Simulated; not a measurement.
# Calculations on CH$_{4}$BClSSi

### Relaxation

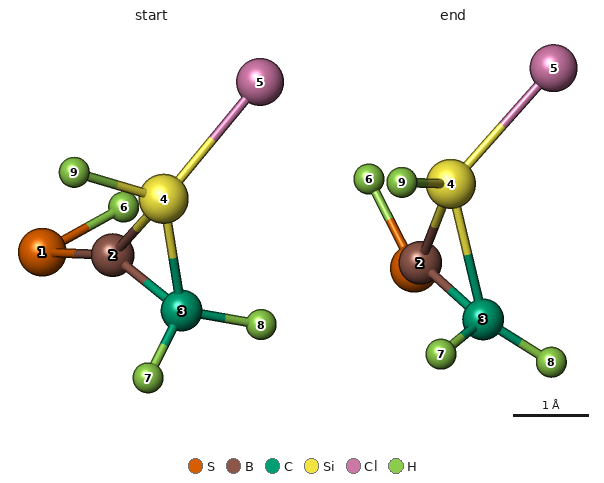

The structure of CH4BClSSi before (left) and after (right) a relaxation, at one scale.

Style: ball-and-stick. Shown from a free direction.

The run was meant to prepare an end point of a later path (hydrogen shift) calculation, from a guessed geometry; whether the relaxed structure still is that end point isn't judged here.

The calculation used RKS PBE-D4/def2-SVP.

The input:
```yaml
crystal:
  periodic: [false, false, false]
  atoms:
    - { symbol: S, position_ang: [0.3148, 0.9368, -2.3844] }
    - { symbol: B, position_ang: [0.1194, 0.0854, -0.7487] }
    - { symbol: C, position_ang: [0.7161, -0.7551, 0.4121] }
    - { symbol: Si, position_ang: [-0.8732, -0.4762, 0.8893] }
    - { symbol: Cl, position_ang: [-1.3301, 1.228, 2.0018] }
    - { symbol: H, position_ang: [0.6357, 2.2001, -1.7671] }
    - { symbol: H, position_ang: [1.0222, -1.7952, 0.1357] }
    - { symbol: H, position_ang: [1.5339, -0.1751, 1.0149] }
    - { symbol: H, position_ang: [-2.0502, -1.2952, 0.4295] }
basis:
  gaussian: { orbitals: def2-SVP }
hamiltonian:
  xc: pbe
  dispersion: d4
relax:
  f_tol: 0.02
  max_steps: 50
```

Launched with:
```bash
dft run input.yaml --threads 2 --pin off --max-ram 3072MiB --backend cpu --events-out ev --progress --plain --runs-dir out
```

**Summarise the run.**

The atom that moves furthest after the best rigid fit is S1 (1.02 Å). Largest moves by element: S 1.02 Å, H 0.87 Å, Si 0.40 Å, Cl 0.22 Å, B 0.19 Å, C 0.15 Å. Some distances before and after: C3–Si4 1.683 → 1.946 Å, S1–B2 1.854 → 1.774 Å, S1–H6 1.442 → 1.365 Å, C3–H8 1.170 → 1.106 Å. Bond angles that change, for instance: Si4–C3–H7 118.9° → 94.5°, B2–Si4–H9 106.9° → 129.8°, Si4–C3–H8 115.6° → 136.7°. Over 20 accepted moves (21 points after the start) the energy falls by 2.288 eV. The largest force component goes from 6.8 to 0.006 eV/Å. The line search rejected the trial step at point 9 of the run, counted from 0. The run took 51 s on 2 threads of Intel(R) Xeon(R) Platinum 8488C (Sapphire Rapids), on a shared host, peak memory 0.2 GiB.

### Relaxation

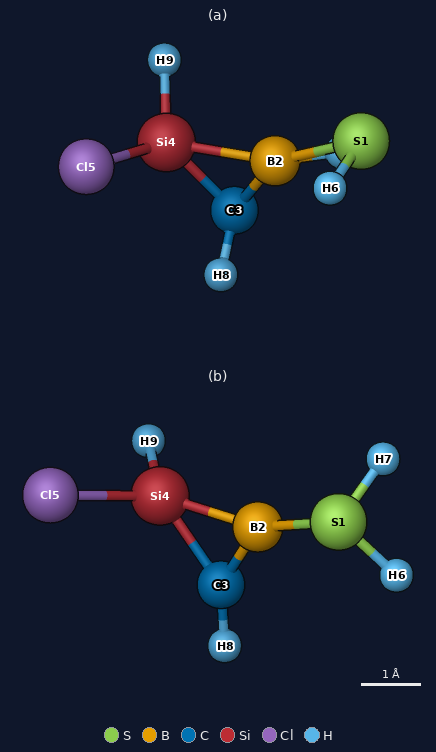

The structure of CH₄BClSSi before (top) and after (bottom) a relaxation, at one scale.

The picture is a ball-and-stick view, seen at a tilt.

The run was meant to prepare an end point of a later path (hydrogen shift) calculation, from a guessed geometry; whether the relaxed structure still is that end point isn't judged here.

The calculation used RKS PBE-D4/def2-SVP. Set-up: no spin polarisation; force threshold 0.02 eV/Å; at most 50 steps.

Describe what moved and what it gained.

The atom that moves furthest after the best rigid fit is H6 (1.59 Å). By element the largest moves are H 1.59 Å, Cl 0.91 Å, S 0.65 Å, C 0.58 Å, B 0.38 Å, Si 0.22 Å. Near-neighbour distances that change, for instance: B2–H7 1.170 → 2.565 Å, S1–H7 0.936 → 1.371 Å, C3–Si4 1.683 → 1.830 Å, B2–C3 1.552 → 1.440 Å. Bonds break, among them: B2–H7 (1.17 → 2.57 Å). Bond angles that change, for instance: B2–S1–H7 31.9° → 103.7°, B2–C3–H8 112.7° → 144.4°, Si4–C3–H8 115.6° → 145.2°. Over 21 accepted moves (22 points after the start) the energy falls by 1037.0 kJ/mol. Largest force component: 31 eV/Å at the start, 0.0067 eV/Å at the end. The line search rejected the trial step at point 18 of the run, counted from 0.

### Path

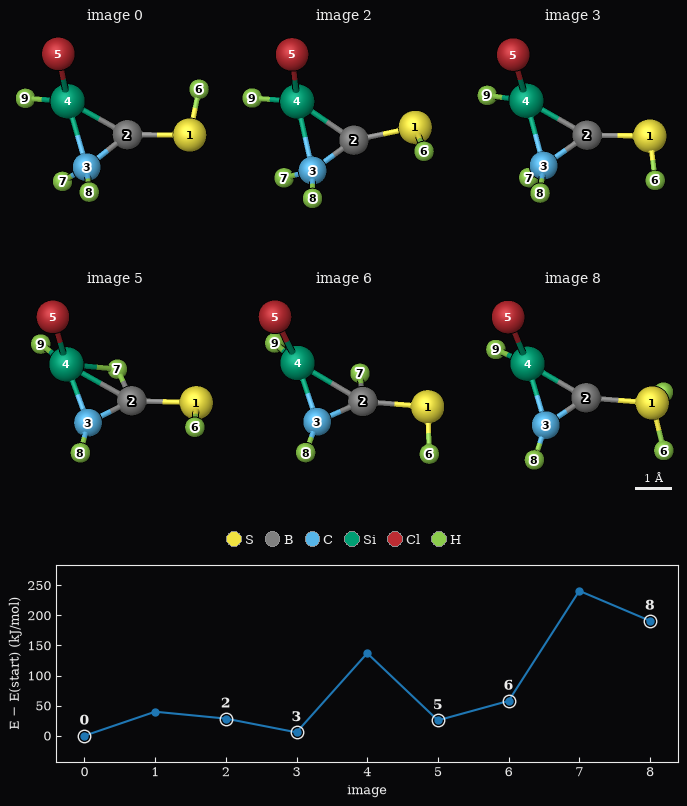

A nudged-elastic-band calculation for CH4BClSSi. Images are numbered from 0 (start) to 8 (end). Style: ball-and-stick. Shown at a tilt.

Computed with RKS PBE-D4/def2-SVP. Set-up: 7 movable images; climbing image; force threshold 0.03 eV/Å; iteration limit 60; starting path through a guess of the saddle point.

### Describe the mechanism and the energy profile.

The path has more than one stage, and so few images may leave a stage unresolved. Breaking: C3–H7 (1.11 → 2.54 at the top → 3.88 Å). Forming: S1–H7 (3.85 → 1.49 at the top → 1.37 Å). Forward barrier 240.8 kJ/mol, backward barrier 49.8 kJ/mol, with image 7 at the top; the reaction energy is +191.0 kJ/mol. The profile has 3 maxima (images 1, 4, 7) with a dip at image 3, 5 (+5.7 kJ/mol, +25.6 kJ/mol), so the process runs in steps. The band converged in 48 iterations. The largest component of the band force went from 29 to 0.03 eV/Å. The climbing image converged on the top of the path. Its vibrational analysis gives 2 imaginary modes over 30i cm⁻¹, so it isn't confirmed as a transition state.

The run took 8.2 min on 2 threads of Intel(R) Xeon(R) Platinum 8488C (Sapphire Rapids), on a shared host, peak memory 0.16 GiB.
